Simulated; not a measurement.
# Simulated STM of Cu(110)-(1x2)-F, hollow site

Aim: Tersoff-Hamann images and vacuum spectra of Cu(110)-(1x2)-F, hollow site.

Main program and level: unnamed code; plane-wave DFT, PBE, built-in PAW, in the first sound run; inputs show where later runs differ.

**1. The starting structure**

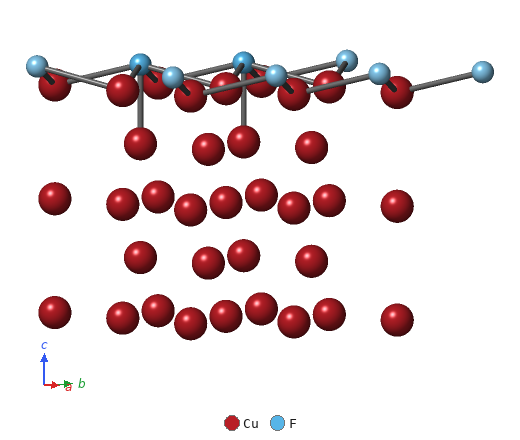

Start, viewed from the side, with the c axis up; copper red, fluorine blue. 1×2×1 cells are drawn. Some periodic images of atoms are drawn too.

The cell holds 11 atoms: 10 Cu and 1 F. Cell: a = 7.220 Å, b = 2.553 Å, c = 22.605 Å, α = 90.0°, β = 90.0°, γ = 90.0°. Vacuum lies along c.

Structure file:

```cif
data_structure
_symmetry_space_group_name_H-M 'P 1'
_symmetry_Int_Tables_number 1
_cell_length_a 7.2200
_cell_length_b 2.5527
_cell_length_c 22.6053
_cell_angle_alpha 90.000
_cell_angle_beta 90.000
_cell_angle_gamma 90.000
_cell_volume 416.62
loop_
_atom_site_label
_atom_site_type_symbol
_atom_site_fract_x
_atom_site_fract_y
_atom_site_fract_z
_atom_site_occupancy
Cu1 Cu 0.00000 0.00000 0.37602 1
Cu2 Cu 0.50000 0.00000 0.37602 1
Cu3 Cu 0.25000 0.50000 0.43248 1
Cu4 Cu 0.75000 0.50000 0.43248 1
Cu5 Cu 0.00000 0.00000 0.48894 1
Cu6 Cu 0.50000 0.00000 0.48894 1
Cu7 Cu 0.25000 0.50000 0.54540 1
Cu8 Cu 0.75000 0.50000 0.54540 1
Cu9 Cu 0.00000 0.00000 0.60186 1
Cu10 Cu 0.50000 0.00000 0.60186 1
F11 F 0.25000 0.50000 0.62398 1
```

**2. Relaxing the slab**

The structure is relaxed first, because levels and dipoles at a surface follow the positions of the outer atoms.

input.yaml

```yaml
crystal:
  lattice:
    - [7.22, 0.0, 0.0]
    - [0.0, 2.5526554801, 0.0]
    - [0.0, 0.0, 22.6053109602]
  atoms:
    - { symbol: Cu, position: [0.0, 0.0, 0.3760178312] }
    - { symbol: Cu, position: [0.5, 0.0, 0.3760178312] }
    - { symbol: Cu, position: [0.25, 0.5, 0.4324792416] }
    - { symbol: Cu, position: [0.75, 0.5, 0.4324792416] }
    - { symbol: Cu, position: [0.0, 0.0, 0.488940652] }
    - { symbol: Cu, position: [0.5, 0.0, 0.488940652] }
    - { symbol: Cu, position: [0.25, 0.5, 0.5454020625] }
    - { symbol: Cu, position: [0.75, 0.5, 0.5454020625] }
    - { symbol: Cu, position: [0.0, 0.0, 0.6018634729] }
    - { symbol: Cu, position: [0.5, 0.0, 0.6018634729] }
    - { symbol: F, position: [0.25, 0.5, 0.6239821688] }
kpoints:
  mp_grid: { grid: [4, 11, 1] }
hamiltonian:
  xc: pbe
scf:
  occupations: { method: fermi_dirac, width: 0.1 }
  convergence: { dr2_threshold: 1.0e-08 }
efield:
  axis: 3
  dipole_correction: true
  ramp_position: 0.97
  ramp_width: 0.06
relax:
  f_tol: 0.015
  max_steps: 90
  constraints: [{ sites: [0, 1, 2, 3] }]
output:
  write_potential: true
  write_density: true
  volumetric_format: npy
```

The run is started by

```bash
$ dft run input.yaml --threads 4 --pin off --max-ram 6144MiB --backend cpu --events-out ev --progress --plain --runs-dir out
```

Numbers of over 12 decimals in the logs are rounded to 6 here.

Log:

```text
Engine: dft, aarch64-unknown-linux-gnu
Pseudopotentials: kind: paw
Pseudopotential: Cu, paw, valence charge 19, recommended cutoff 420 eV (normal), Cu.paw
Pseudopotential: F, paw, valence charge 7, recommended cutoff 420 eV (normal), F.paw
Functional definition: PBE
  parameter kappa = 0.804
  parameter beta = 0.066725
  exchange = pbe_x(kappa = kappa, mu = beta*pi^2/3)
  correlation = pbe_c(beta = beta)
Crystal: 11 atoms, lattice volume = 416.620 Å³
Basis set: ecut = 420 eV, 8171 PW (Γ), exchange–correlation on 100×36×320 points (8 copies of the dense FFT grid, shifted against one another)
Bands: 119, of which v1, the nominal top of the filled ones, is band 99 counted from 1 (98 counted from 0)
Symmetry: 4 space group operations
Space group: Pmm2 (ITA 25), of the structure as read, at distance tolerance 7.5e-5 Å
k-points: 18 of 44
Non-local potential: Cu, projectors of the file, l = 0: 3, l = 1: 2, l = 2: 3, l = 3: 1
Non-local potential: F, projectors of the file, l = 0: 2, l = 1: 2, l = 2: 1
PAW form: soft (Blöchl's): semilocal exchange-correlation on the pseudo side does not see the compensation charge
PAW one-centre angular grid: Cu, 590 points (default); XC on 64 Gauss nodes
PAW one-centre angular grid: F, 110 points (default); XC on 64 Gauss nodes
Initial density: superposition of atomic densities (neutral atoms: chi_scale 0, normalization atom), corrected by the library's trained network
Initial wavefunctions: pseudopotential atomic-orbital guess
Functional: x = pbe(κ = 0.804, μ = 0.219515), c = pbe(β = 0.066725)
SCF iter   1: F=—  HF=-67055.676692 eV  |F-HF|=—  |Δ(HF+E_count)|=         —  Δρ=2.74e-3  dr2=1.62e-1  ethr=1.77e-3  p=0.041 e·Å  D=1.78e-2 V/Å  ΔV_dip=-0.40 eV  dr2_dipole=2.29e-2  V_vac-E_F(+/−)=3.88/4.28 eV  ⟨swp⟩=7.4  Hψ=8835  notcnv=0  defer=99
efield: sawtooth ramp at fractional position 0.9700 (set: `efield.ramp_position`, or a place that a band, a saddle search or an elastic batch's reference lends), width 0.0600; the density the first Hamiltonian is built on has a dipole p = 0.041 e·Å; the dipole correction subtracts the counter field D = 1.78e-2 V/Å, which shifts the + side's vacuum level by -0.40 eV against the − side's; the planar-averaged density in the ramp window peaks in size at 6.8e-6 e/Å³
preconditioner: auto → LDOS  [metal: Δε(μ)=0.121 eV  Ē_g=8.369 eV  σ=0.100 eV  W_gap=0.27  n_scr=72 (ndim 8)  ℏωp=19.7 eV  f_vac=0.650  D(μ)=2.52/eV (n_scr^D=16)  β→1.0]
SCF iter   2: F=—  HF=-67055.715830 eV  |F-HF|=—  |Δ(HF+E_count)|=   3.91e-2  Δρ=6.74e-3  dr2=1.79e-1  ethr=8.22e-5  p=-0.013 e·Å  D=-5.54e-3 V/Å  ΔV_dip=0.13 eV  dr2_dipole=2.71e-3  V_vac-E_F(+/−)=4.52/4.39 eV  ⟨swp⟩=2.8  Hψ=3895  notcnv=0  defer=168
SCF iter   3: F=—  HF=-67055.703001 eV  |F-HF|=—  |Δ(HF+E_count)|=   1.28e-2  Δρ=6.90e-3  dr2=1.12e-1  ethr=8.22e-5  p=-0.005 e·Å  D=-2.00e-3 V/Å  ΔV_dip=0.05 eV  dr2_dipole=5.28e-5  V_vac-E_F(+/−)=4.42/4.38 eV  ⟨swp⟩=2.1  Hψ=3920  notcnv=0  defer=168
SCF iter   4: F=—  HF=-67055.676291 eV  |F-HF|=—  |Δ(HF+E_count)|=   2.67e-2  Δρ=6.68e-4  dr2=1.27e-3  ethr=5.70e-5  p=0.000 e·Å  D=1.00e-4 V/Å  ΔV_dip=-0.00 eV  dr2_dipole=1.40e-8  V_vac-E_F(+/−)=4.35/4.35 eV  ⟨swp⟩=2.0  Hψ=3512  notcnv=0  defer=166
SCF iter   5: F=—  HF=-67055.675909 eV  |F-HF|=—  |Δ(HF+E_count)|=   3.82e-4  Δρ=4.97e-4  dr2=6.44e-4  ethr=6.44e-7  p=-0.001 e·Å  D=-3.05e-4 V/Å  ΔV_dip=0.01 eV  dr2_dipole=1.00e-6  V_vac-E_F(+/−)=4.36/4.35 eV  ⟨swp⟩=3.0  Hψ=4266  notcnv=0  defer=165
SCF iter   6: F=—  HF=-67055.675795 eV  |F-HF|=—  |Δ(HF+E_count)|=   1.13e-4  Δρ=5.77e-5  dr2=1.45e-5  ethr=3.27e-7  p=-0.001 e·Å  D=-3.66e-4 V/Å  ΔV_dip=0.01 eV  dr2_dipole=1.50e-7  V_vac-E_F(+/−)=4.36/4.35 eV  ⟨swp⟩=2.0  Hψ=2880  notcnv=0  defer=165
SCF iter   7: F=—  HF=-67055.675775 eV  |F-HF|=—  |Δ(HF+E_count)|=   2.00e-5  Δρ=7.63e-5  dr2=1.76e-5  ethr=7.38e-9  p=-0.001 e·Å  D=-4.05e-4 V/Å  ΔV_dip=0.01 eV  dr2_dipole=7.36e-8  V_vac-E_F(+/−)=4.36/4.35 eV  ⟨swp⟩=3.1  Hψ=4467  notcnv=0  defer=165
SCF iter   8: F=—  HF=-67055.675777 eV  |F-HF|=—  |Δ(HF+E_count)|=   1.62e-6  Δρ=4.10e-5  dr2=4.61e-6  ethr=7.38e-9  p=-0.001 e·Å  D=-4.72e-4 V/Å  ΔV_dip=0.01 eV  dr2_dipole=9.62e-10  V_vac-E_F(+/−)=4.36/4.35 eV  ⟨swp⟩=2.0  Hψ=2905  notcnv=0  defer=165
SCF iter   9: F=—  HF=-67055.675777 eV  |F-HF|=—  |Δ(HF+E_count)|=   3.90e-7  Δρ=8.47e-6  dr2=2.24e-7  ethr=2.34e-9  p=-0.001 e·Å  D=-4.78e-4 V/Å  ΔV_dip=0.01 eV  dr2_dipole=8.13e-9  V_vac-E_F(+/−)=4.36/4.35 eV  ⟨swp⟩=2.0  Hψ=2907  notcnv=0  defer=165
SCF iter  10: F=—  HF=-67055.675777 eV  |F-HF|=—  |Δ(HF+E_count)|=   2.33e-7  Δρ=3.53e-6  dr2=3.10e-8  ethr=1.14e-10  p=-0.001 e·Å  D=-4.79e-4 V/Å  ΔV_dip=0.01 eV  dr2_dipole=9.84e-10  V_vac-E_F(+/−)=4.36/4.35 eV  ⟨swp⟩=2.0  Hψ=3337  notcnv=0  defer=165
SCF iter  11: F=-67055.675777 eV  HF=-67055.675777 eV  |F-HF|=4.90e-8  |Δ(HF+E_count)|=   1.44e-7  Δρ=1.74e-6  dr2=8.57e-9  ethr=5.08e-12  p=-0.001 e·Å  D=-4.75e-4 V/Å  ΔV_dip=0.01 eV  dr2_dipole=1.87e-10  V_vac-E_F(+/−)=4.36/4.35 eV  ⟨swp⟩=9.2  Hψ=14193  notcnv=0
SCF 1 converged in 11 iterations: F = -67055.675777 eV  dr2 = 8.57e-9
  greatest PAW one-centre occupation: 1.000 electrons in one spin orbital (limit 2), on the Cu atom at site 9 (counted from 0), in its partial waves of l = 0
relax step   1: F+E_penalty+E_count = -67055.67577709 eV  Δ(F+E_penalty+E_count) = +0.000e0 eV  max|allowed force component| = 4.079e0 eV/Å  Δτ_max = 0.0000 Å  (11 SCF iters, accepted)
Initial density: handed on by an earlier stage of this run
Initial wavefunctions: those handed on with the density
iter 1 solved again at ethr=3.02e-5 eV; its pass at ethr=3.10e-3 eV (dr2=5.95e-2 eV) is discarded
SCF iter   1: F=—  HF=-67056.001473 eV  |F-HF|=—  |Δ(HF+E_count)|=         —  Δρ=2.73e-3  dr2=6.04e-2  ethr=3.02e-5  p=-0.001 e·Å  D=-4.75e-4 V/Å  ΔV_dip=0.01 eV  dr2_dipole=1.33e-2  V_vac-E_F(+/−)=4.38/4.37 eV  ⟨swp⟩=2.0  Hψ=7112  notcnv=0  defer=170
efield: sawtooth ramp at fractional position 0.9700 (set: `efield.ramp_position`, or a place that a band, a saddle search or an elastic batch's reference lends), width 0.0600; the density the first Hamiltonian is built on has a dipole p = -0.001 e·Å; the dipole correction subtracts the counter field D = -4.75e-4 V/Å, which shifts the + side's vacuum level by +0.01 eV against the − side's; the planar-averaged density in the ramp window peaks in size at 8.3e-6 e/Å³
preconditioner: auto → LDOS  [metal: Δε(μ)=0.161 eV  Ē_g=8.436 eV  σ=0.100 eV  W_gap=0.37  n_scr=72 (ndim 8)  ℏωp=19.7 eV  f_vac=0.649  D(μ)=2.44/eV (n_scr^D=12)  β→1.0]
[...]
relax step   5: F+E_penalty+E_count = -67056.29899566 eV  Δ(F+E_penalty+E_count) = -1.305e-2 eV  max|allowed force component| = 2.914e-2 eV/Å  Δτ_max = 0.0593 Å  (11 SCF iters, accepted)
SCF iter   1: F=—  HF=-67056.304041 eV  |F-HF|=—  |Δ(HF+E_count)|=         —  Δρ=1.92e-3  dr2=8.64e-3  ethr=4.04e-5  p=-0.074 e·Å  D=-3.20e-2 V/Å  ΔV_dip=0.72 eV  dr2_dipole=2.29e-5  V_vac-E_F(+/−)=5.11/4.39 eV  ⟨swp⟩=3.5  Hψ=4652  notcnv=0  defer=172
efield: sawtooth ramp at fractional position 0.9700 (set: `efield.ramp_position`, or a place that a band, a saddle search or an elastic batch's reference lends), width 0.0600; the density the first Hamiltonian is built on has a dipole p = -0.074 e·Å; the dipole correction subtracts the counter field D = -3.20e-2 V/Å, which shifts the + side's vacuum level by +0.72 eV against the − side's; the planar-averaged density in the ramp window peaks in size at 7.4e-6 e/Å³
preconditioner: auto → LDOS  [metal: Δε(μ)=0.067 eV  Ē_g=8.426 eV  σ=0.100 eV  W_gap=0.16  n_scr=72 (ndim 8)  ℏωp=19.7 eV  f_vac=0.645  D(μ)=2.72/eV (n_scr^D=16)  β→1.0]
SCF iter   2: F=—  HF=-67056.300563 eV  |F-HF|=—  |Δ(HF+E_count)|=   3.48e-3  Δρ=6.93e-4  dr2=2.10e-3  ethr=4.39e-6  p=-0.079 e·Å  D=-3.42e-2 V/Å  ΔV_dip=0.77 eV  dr2_dipole=6.54e-5  V_vac-E_F(+/−)=5.17/4.40 eV  ⟨swp⟩=2.0  Hψ=4092  notcnv=0  defer=173
SCF iter   3: F=—  HF=-67056.300220 eV  |F-HF|=—  |Δ(HF+E_count)|=   3.44e-4  Δρ=7.81e-4  dr2=1.64e-3  ethr=1.07e-6  p=-0.077 e·Å  D=-3.34e-2 V/Å  ΔV_dip=0.76 eV  dr2_dipole=3.85e-6  V_vac-E_F(+/−)=5.15/4.39 eV  ⟨swp⟩=2.6  Hψ=3807  notcnv=0  defer=173
SCF iter   4: F=—  HF=-67056.299951 eV  |F-HF|=—  |Δ(HF+E_count)|=   2.69e-4  Δρ=8.96e-5  dr2=2.28e-5  ethr=8.33e-7  p=-0.077 e·Å  D=-3.34e-2 V/Å  ΔV_dip=0.76 eV  dr2_dipole=1.93e-8  V_vac-E_F(+/−)=5.15/4.39 eV  ⟨swp⟩=2.0  Hψ=3279  notcnv=0  defer=173
SCF iter   5: F=—  HF=-67056.299925 eV  |F-HF|=—  |Δ(HF+E_count)|=   2.57e-5  Δρ=8.25e-5  dr2=1.67e-5  ethr=1.16e-8  p=-0.077 e·Å  D=-3.35e-2 V/Å  ΔV_dip=0.76 eV  dr2_dipole=3.87e-8  V_vac-E_F(+/−)=5.15/4.39 eV  ⟨swp⟩=3.0  Hψ=4411  notcnv=0  defer=173
SCF iter   6: F=—  HF=-67056.299769 eV  |F-HF|=—  |Δ(HF+E_count)|=   1.56e-4  Δρ=3.37e-5  dr2=2.93e-6  ethr=8.46e-9  p=-0.077 e·Å  D=-3.35e-2 V/Å  ΔV_dip=0.76 eV  dr2_dipole=8.78e-9  V_vac-E_F(+/−)=5.15/4.39 eV  ⟨swp⟩=2.0  Hψ=2735  notcnv=0  defer=173
SCF iter   7: F=—  HF=-67056.299769 eV  |F-HF|=—  |Δ(HF+E_count)|=   7.58e-8  Δρ=1.07e-5  dr2=2.88e-7  ethr=1.48e-9  p=-0.077 e·Å  D=-3.35e-2 V/Å  ΔV_dip=0.76 eV  dr2_dipole=4.59e-9  V_vac-E_F(+/−)=5.15/4.39 eV  ⟨swp⟩=2.0  Hψ=2992  notcnv=0  defer=173
SCF iter   8: F=—  HF=-67056.299770 eV  |F-HF|=—  |Δ(HF+E_count)|=   1.60e-7  Δρ=3.06e-6  dr2=2.22e-8  ethr=1.46e-10  p=-0.077 e·Å  D=-3.35e-2 V/Å  ΔV_dip=0.76 eV  dr2_dipole=4.36e-10  V_vac-E_F(+/−)=5.15/4.39 eV  ⟨swp⟩=2.1  Hψ=3627  notcnv=0  defer=173
SCF iter   9: F=—  HF=-67056.299770 eV  |F-HF|=—  |Δ(HF+E_count)|=   1.17e-7  Δρ=2.15e-6  dr2=1.32e-8  ethr=5.08e-12  p=-0.077 e·Å  D=-3.35e-2 V/Å  ΔV_dip=0.76 eV  dr2_dipole=1.73e-11  V_vac-E_F(+/−)=5.15/4.39 eV  ⟨swp⟩=9.2  Hψ=14259  notcnv=0
SCF iter  10: F=-67056.299770 eV  HF=-67056.299770 eV  |F-HF|=1.46e-11  |Δ(HF+E_count)|=   3.32e-8  Δρ=9.70e-7  dr2=2.66e-9  ethr=5.08e-12  p=-0.077 e·Å  D=-3.35e-2 V/Å  ΔV_dip=0.76 eV  dr2_dipole=7.50e-12  V_vac-E_F(+/−)=5.15/4.39 eV  ⟨swp⟩=8.2  Hψ=12976  notcnv=0
SCF 6 converged in 10 iterations: F = -67056.299770 eV  dr2 = 2.66e-9
  greatest PAW one-centre occupation: 1.000 electrons in one spin orbital (limit 2), on the Cu atom at site 8 (counted from 0), in its partial waves of l = 0
relax step   6: F+E_penalty+E_count = -67056.29976974 eV  Δ(F+E_penalty+E_count) = -7.741e-4 eV  max|allowed force component| = 1.394e-2 eV/Å  Δτ_max = 0.0320 Å  (10 SCF iters, accepted)
NSCF: frozen V_eff on 18 k-points
the band table was solved once a step of the walk had ended and its energy, with any forces and stress, was formed, with the checks that follow a solve (11235 applications of the Hamiltonian). They found nothing against the state; the energy, forces and stress were not computed again (output.eigenvalues in the input reference)
WARN: The output density's exchange-correlation potential varies sharply where the density is thin. Do not read a vacuum level from v_tot or v_xc, or from such a field of the output density. On a cell that repeats whose density bears no net charge and no dipole along the vacuum's axis use v_es (v_loc + v_h of the components); under efield.dipole_correction with no amplitude use v_es + v_field, which holds any externa [...]
SCF converged after 10 iterations
Free energy (F): -67056.299770 eV
Harris-Foulkes:  -67056.299770 eV  (|F-HF|=1.46e-11)
Internal energy: -67056.207265 eV  (E = F + TS)
E sigma→0 (E₀):  -67056.253518 eV
Entropy (-TS):   -0.092504 eV (-8.409 meV/atom)
Fermi energy:    1.561232 eV
Dipole field:    D = -0.033475 V/Å  (p = -0.077073 e·Å, saw-weighted, corrected)
Work function:   Φ+ = 5.1482 eV   Φ− = 4.3915 eV
Levels:          The Fermi level and band energies are counted from a zero that moves with the ramp; work functions are not
--- Per-component energies (eV) ---
  E_band       = -6478.364444
  E_kinetic    = 3200.315964
  E_local      = -400535.781391  (includes V_loc(G=0)·N_el)
  E_nonlocal   = 4003.742442
  E_hartree    = 196367.501611
  E_xc         = -964.977686
  E_vxc        = -1243.703438  (∫ρ·V_xc dr)
  E_paw        = -16857.645497  (= ΣΔE_a)
  E_vpaw       = -4637.266478  (= ΣTr[D̂ρ^β])
  E_aug_tail   = 0.004877  (compensation charges beyond the density's cutoff)
  E_efield     = 0.001290  (sawtooth field / dipole correction)
  E_vefield    = -0.688230  (∫n·V_field dr)
  E_ewald      = 147730.631125
  E_smearing   = -0.092504  (= −TS)
  E_closure    = 0.000000  (closes the sum)
  Σ components = -67056.299770   (vs F -67056.299770, Δ=0.00e0)
--- Forces (eV/Å), atoms counted from 1 ---
  atom   1  Cu     0.00358252     0.00000000     0.40700215
  atom   2  Cu    -0.00358252     0.00000000     0.40700215
  atom   3  Cu    -0.00000000     0.00000000    -0.44384467
  atom   4  Cu    -0.00000000     0.00000000    -0.36372106
  atom   5  Cu    -0.00168726     0.00000000    -0.00652682
  atom   6  Cu     0.00168726     0.00000000    -0.00652682
  atom   7  Cu     0.00000000     0.00000000     0.00419303
  atom   8  Cu    -0.00000000     0.00000000    -0.01393507
  atom   9  Cu    -0.00499415     0.00000000     0.00921188
  atom  10  Cu     0.00499415     0.00000000     0.00921188
  atom  11  F     -0.00000000     0.00000000    -0.00209839
  max |Σ_I F_I| component: 3.17e-5 eV/Å
--- Band table (eV; the first three rows and the last of 18) ---
  k-point 0: bands = [... 95 lower, 0.1926, 0.2280, 0.2771, 0.3715, 0.4699, 0.8259, 2.1555, 2.7992, ... 16 higher]
  k-point 1: bands = [... 95 lower, 0.2424, 0.2770, 0.3035, 0.6096, 0.6590, 1.2721, 2.3941, 2.9924, ... 16 higher]
  k-point 2: bands = [... 95 lower, 0.2457, 0.5045, 0.5215, 0.9498, 1.2406, 1.9945, 3.0431, 3.4997, ... 16 higher]
  k-point 17: bands = [... 95 lower, 1.1422, 2.4346, 2.6843, 2.7455, 2.7615, 4.1527, 4.4385, 4.8864, ... 16 higher]
--- Relaxed structure (6 steps of the walk, 6 accepted, 0 SCFs on fresh bases) ---
  F+E_penalty+E_count = -67056.29976974 eV   max|allowed force component| = 1.394e-2 eV/Å
  atoms:
    - { symbol: Cu, position: [0.0, 0.0, 0.3760178312] }
    - { symbol: Cu, position: [0.5, 0.0, 0.3760178312] }
    - { symbol: Cu, position: [0.25, 0.5, 0.432479] }
    - { symbol: Cu, position: [0.750000, 0.5, 0.432479] }
    - { symbol: Cu, position: [-0.00958761, 0.0, 0.490858] }
    - { symbol: Cu, position: [0.509588, 0.0, 0.490858] }
    - { symbol: Cu, position: [0.25, 0.5, 0.539908] }
    - { symbol: Cu, position: [0.750000, 0.5, 0.554589] }
    - { symbol: Cu, position: [0.012159, 0.0, 0.603443] }
    - { symbol: Cu, position: [0.487841, 0.0, 0.603443] }
    - { symbol: F, position: [0.25, 0.5, 0.640761] }
```

It took 2.6 min on 4 threads of Arm Neoverse V2, shared host; peak memory 1.5 GiB.

This run has no spin polarisation although its electron count is odd.

Step by step:

```csv
step,energy less that of the first step (eV),largest force component (eV/Å)
1,0.0000,4.0795
2,-0.3116,2.4599
3,-0.5754,0.3515
4,-0.6102,0.2554
5,-0.6232,0.0291
6,-0.6240,0.0139
```

The run keeps the 4 symmetry operations that it works with, so distortions that break them were not tested.

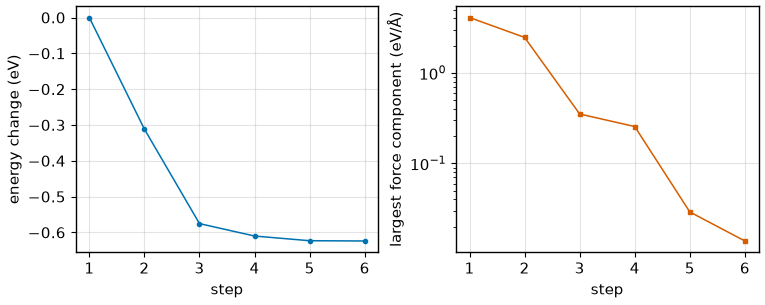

Energy and largest force along the relaxation.

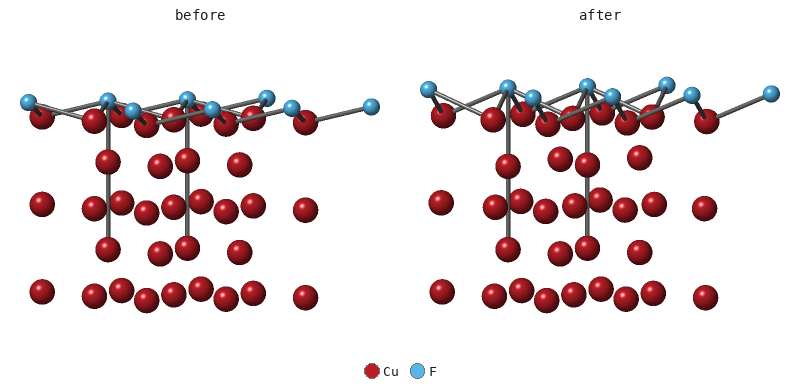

Before and after, at one scale.

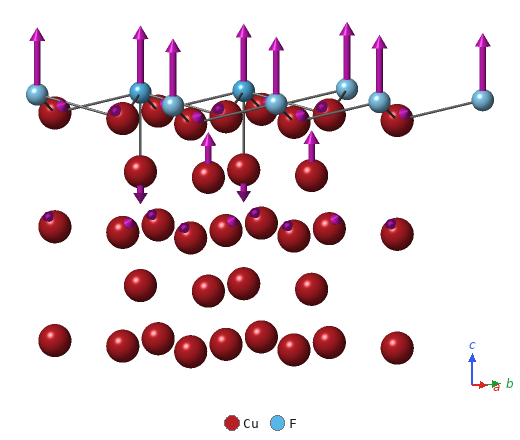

Displacements in the relaxation, exaggerated; the longest in the cell stands for 0.38 Å. 1×2×1 cells are drawn. Some periodic images of atoms are drawn too.

The atoms that moved most (Å):

```csv
atom,dx,dy,dz,length
F11,0.000,0.000,0.379,0.379
Cu8,0.000,0.000,0.208,0.208
Cu7,0.000,0.000,-0.124,0.124
Cu10,-0.088,0.000,0.036,0.095
Cu9,0.088,0.000,0.036,0.095
Cu6,0.069,0.000,0.043,0.082
Cu5,-0.069,0.000,0.043,0.082
```

This step gave:

| Property | Result |
| --- | --- |
| energy at zero smearing | -67056.2535 eV |
| work function, upper face | 5.148 eV |
| work function, lower face | 4.391 eV |
| dipole along the normal | -0.07707 e·Å |
| step between the vacuum levels | 0.7567 eV |

The relaxation took 6 steps and lowered the energy by 0.62 eV; the largest force on the free atoms ends at 0.014 eV/Å.

The work function of the upper face is 5.15 eV.

(Continued in part 2 of 3.)

[Logs are printed without paths, hosts, clocks, repeated set-up lines and the standing remarks that a program may print on its own settings, such as how far it seeks lower states.]

[Hosts, paths, dates, database ids (printed as entryN), source tags and the programs' standing remarks are cut or masked in the printed files.]
